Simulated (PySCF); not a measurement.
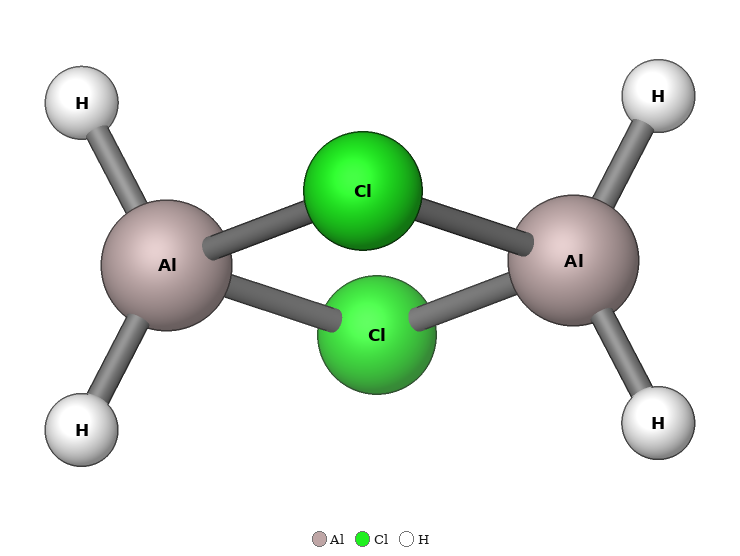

The computed structure is the end point of a PBE0-D3(BJ)/def2-SVP optimisation. No frequency run is at hand to confirm it as a minimum. Properties computed with CAM-B3LYP/def2-SVPD, gas phase (PySCF 2.14.0). Excitations: vertical, linear response.

Question: Estimate the HOMO energy (Kohn–Sham orbital).

Answer: −9.81 eV.

Question: Give the dipole moment at this level.

Answer: 0.00 D.

Question: What is the mean static polarisability?

Answer: 80.6 bohr³.

Question: What is the LUMO energy (Kohn–Sham orbital)?

Answer: −0.13 eV.

Timing: the TDDFT CAM-B3LYP/def2-SVPD run behind this (8 atoms in its input) took 46 s (wall time) on one thread (processor not recorded).
